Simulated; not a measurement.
# Run report: BH₂, geometry relaxation

BH₂, multiplicity 2, computed with r2SCAN/def2-SVP, UKS.

Figures and captions count atoms from 1; the log counts them from 0 in places.

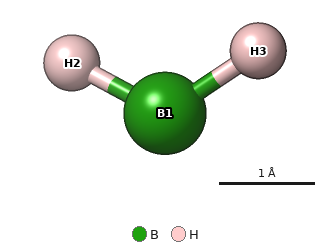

*The starting structure (ball-and-stick view, seen at a tilt; atoms are numbered from 1 in the order of the input).*

### Input
```yaml
crystal:
  periodic: [false, false, false]
  atoms:
    - {symbol: B, position_ang: [-0.001100, -0.010300, -0.015100]}
    - {symbol: H, position_ang: [-1.052600, -0.587700, 0.151600]}
    - {symbol: H, position_ang: [0.083900, 0.878500, -0.833600]}
basis:
  gaussian: {orbitals: def2-SVP}
magnetization: {spin_polarized: true, initial_magnetization: 1}
hamiltonian: {xc: {name: r2SCAN}}
relax: {}
```

Machine: 1 thread of Arm Neoverse V2, 24 GiB of memory available, shared host.

Launch command:
```bash
dft run job.yaml --threads 1 --pin off --max-ram 3480MiB --events-out events.jsonl --progress --plain --runs-dir runs
```

### What the program printed
```
The last accepted step is kept in runs//last_step.txt (removed where the run ends without a failure and the disk answers)
Functional definition: r2SCAN
  name "r2SCAN"
  parameter k0 = 0.174
  parameter k1 = 0.065
  parameter a1 = 4.9479
  exchange = r2scan_x(k0 = k0, k1 = k1, a1 = a1)
  correlation = r2scan_c
270 factors; their error is unknown
mean field evaluation 1: about -703.9894 eV, gradient 6.7e0 eV
mean field evaluation 2: about -704.3159 eV, gradient 2.8e0 eV
mean field evaluation 4: about -704.3820 eV, gradient 1.2e-1 eV
mean field evaluation 8: about -704.3731 eV, gradient 8.7e-3 eV
mean field evaluation 16: about -703.4184 eV, gradient 5.3e0 eV
mean field -704.37307563 eV, -25.8852330884 hartree, gradient 2.6e-5 eV, S^2 0.752091; 1 other end points of the search recorded, 0 dependent functions left out
the calculation of the forces begins
reference -704.37308431 eV, -25.8852334073 hartree; 4, 3 occupied and 20, 21 virtual orbitals, 270 factors
relax step   1: F+E_penalty+E_count = -704.37307563 eV  Δ(F+E_penalty+E_count) = +0.000e0 eV  max|allowed force component| = 4.874e-1 eV/Å  Δτ_max = 0.0000 Å  (33 SCF iters, accepted)
these checks for a lower state are left out or cut short: starts, cluster_reference, orbital_swaps, neighbouring_geometries, increment
270 factors; their error is unknown
mean field -704.39916935 eV, -25.8861920147 hartree, gradient 1.8e-5 eV, S^2 0.752350; 0 other end points of the search recorded, 0 dependent functions left out
the calculation of the forces begins
reference -704.39917804 eV, -25.8861923339 hartree; 4, 3 occupied and 20, 21 virtual orbitals, 270 factors
relax step   2: F+E_penalty+E_count = -704.39916935 eV  Δ(F+E_penalty+E_count) = -2.609e-2 eV  max|allowed force component| = 1.576e-1 eV/Å  Δτ_max = 0.0468 Å  (30 SCF iters, accepted)
these checks for a lower state are left out or cut short: starts, cluster_reference, orbital_swaps, neighbouring_geometries, increment
270 factors; their error is unknown
mean field evaluation 32: about -704.4006 eV, gradient 5.8e-6 eV
mean field -704.40064982 eV, -25.8862464211 hartree, gradient 5.8e-6 eV, S^2 0.752403; 0 other end points of the search recorded, 0 dependent functions left out
the calculation of the forces begins
reference -704.40065851 eV, -25.8862467404 hartree; 4, 3 occupied and 20, 21 virtual orbitals, 270 factors
relax step   3: F+E_penalty+E_count = -704.40064982 eV  Δ(F+E_penalty+E_count) = -1.480e-3 eV  max|allowed force component| = 3.791e-2 eV/Å  Δτ_max = 0.0083 Å  (33 SCF iters, accepted)
these checks for a lower state are left out or cut short: starts, cluster_reference, orbital_swaps, neighbouring_geometries, increment
270 factors; their error is unknown
mean field -704.40073761 eV, -25.8862496472 hartree, gradient 1.5e-5 eV, S^2 0.752410; 0 other end points of the search recorded, 0 dependent functions left out
the calculation of the forces begins
reference -704.40074630 eV, -25.8862499665 hartree; 4, 3 occupied and 20, 21 virtual orbitals, 270 factors
relax step   4: F+E_penalty+E_count = -704.40073761 eV  Δ(F+E_penalty+E_count) = -8.779e-5 eV  max|allowed force component| = 1.436e-3 eV/Å  Δτ_max = 0.0014 Å  (27 SCF iters, accepted)
```

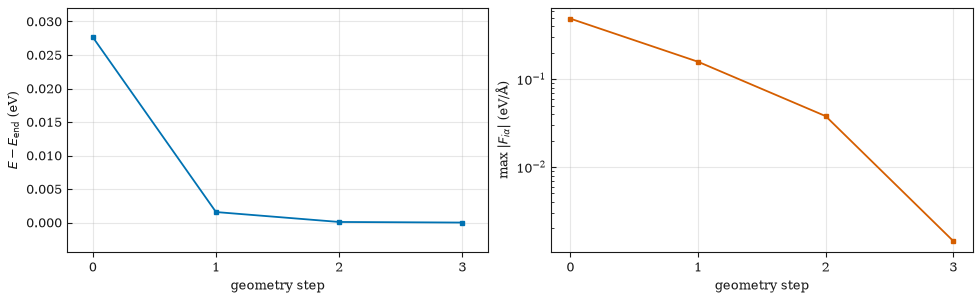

*Progress of the relaxation, step by step (the first geometry is step 0 here and step 1 in the log).*

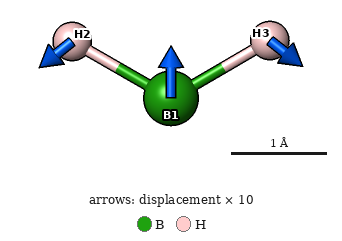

*The starting structure with the displacements as blue arrows, magnified 10 times (ball-and-stick view, seen on its broad side). The two geometries are laid on each other by the best rigid fit.*

Over 3 geometry steps the energy falls by 0.028 eV. The largest force component goes from 0.49 to 0.0014 eV/Å. The largest move after the best rigid fit is that of B1, 0.056 Å. By element the largest moves are B 0.056 Å, H 0.046 Å. Among the contacts that change: B1–H2 1.211 → 1.204 Å. Among the angles that change: H2–B1–H3 120.2° → 129.0°. (Atoms are counted from 1 in the order of the input.)

```
270 factors; their error is unknown
mean field -704.40073761 eV, -25.8862496472 hartree, gradient 1.5e-5 eV, S^2 0.752410; 2 other end points of the search recorded, 0 dependent functions left out
the calculation of the forces begins
reference -704.40074630 eV, -25.8862499665 hartree; 4, 3 occupied and 20, 21 virtual orbitals, 270 factors
Total energy: -704.40074630 eV, -25.8862499665 hartree
Atom 0 at    -0.046326     0.004304    -0.045631 Å, force     0.000145    -0.000049     0.000100 eV/Å
Atom 1 at    -1.049488    -0.620146     0.183757 Å, force    -0.001166    -0.001387     0.000899 eV/Å
Atom 2 at     0.126013     0.896342    -0.835226 Å, force     0.001021     0.001436    -0.000999 eV/Å
Dipole moment:    -0.077712     0.025029    -0.052400 e Å
```

### Trajectory as extended XYZ (Å, eV, eV/Å), 4 frames, from step=1 to step=4
```
3
Properties=species:S:1:pos:R:3:forces:R:3 step=1 energy=-704.37308
B    -0.0011   -0.0103   -0.0151   -0.4874   0.1592  -0.3308
H    -1.0526   -0.5877    0.1516    0.2011  -0.1336   0.2014
H     0.0839    0.8785   -0.8336    0.2863  -0.0256   0.1294
3
Properties=species:S:1:pos:R:3:forces:R:3 step=2 energy=-704.39917
B    -0.0386    0.0018   -0.0404   -0.1576   0.0513  -0.1068
H    -1.0540   -0.6197    0.1817    0.1479   0.0637  -0.0067
H     0.1228    0.8984   -0.8384    0.0097  -0.1150   0.1135
3
Properties=species:S:1:pos:R:3:forces:R:3 step=3 energy=-704.40065
B    -0.0452    0.0040   -0.0449   -0.0344   0.0111  -0.0232
H    -1.0507   -0.6208    0.1840    0.0379   0.0212  -0.0063
H     0.1261    0.8974   -0.8362   -0.0035  -0.0323   0.0296
3
Properties=species:S:1:pos:R:3:forces:R:3 step=4 energy=-704.40074
B    -0.0463    0.0043   -0.0456    0.0001   0.0000   0.0001
H    -1.0495   -0.6201    0.1838   -0.0012  -0.0014   0.0009
H     0.1260    0.8963   -0.8352    0.0010   0.0014  -0.0010
```

### Summary

- outcome: converged
- total energy: −25.886250 hartree
- basis functions: 24
- largest force: 0.002 eV/Å
- ⟨S²⟩: 0.752
- SCF solution under orbital rotations: stable
- dipole moment: 0.47 D
- wall time: 2.7 s
- peak memory: 0.094 GiB
